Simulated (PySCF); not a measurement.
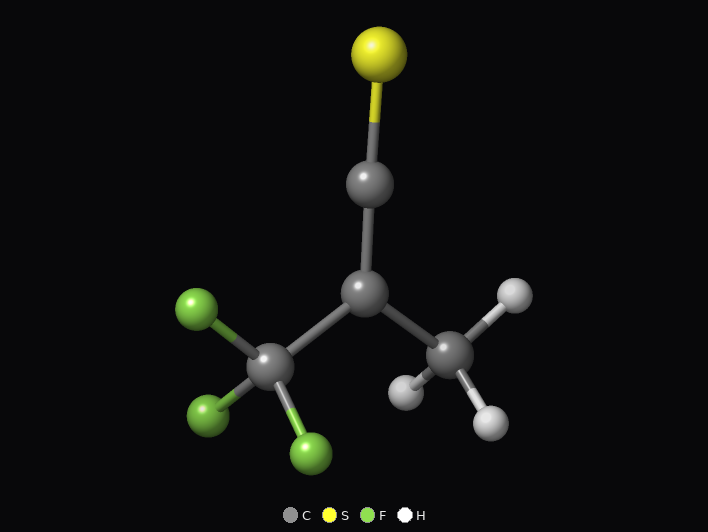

The computed structure is the end point of a GFN2-xTB optimisation. No frequency run is at hand to confirm it as a minimum. Properties computed with PBE0/def2-SVPD, gas phase (PySCF 2.14.0). Excitations: vertical, linear response.

Predict the main results.

The species is C₄H₃F₃S (`CC(=C=S)C(F)(F)F`).
- dipole moment: 2.32 D
- HOMO energy (Kohn–Sham orbital): −7.04 eV
- LUMO energy (Kohn–Sham orbital): −2.83 eV
- HOMO–LUMO gap: 4.21 eV
- mean static polarisability: 74.6 bohr³
- lowest vertical singlet excitation: 2.43 eV
- its oscillator strength: 0.000
- brightest of the 6 lowest singlets: 7.00 eV
- its oscillator strength: 0.99

The TDDFT PBE0/def2-SVPD run behind this (11 atoms in its input) took 31 s of wall time on one thread of Intel Xeon Platinum 8488C, with a peak memory of 0.93 GiB. The host was shared with other jobs.
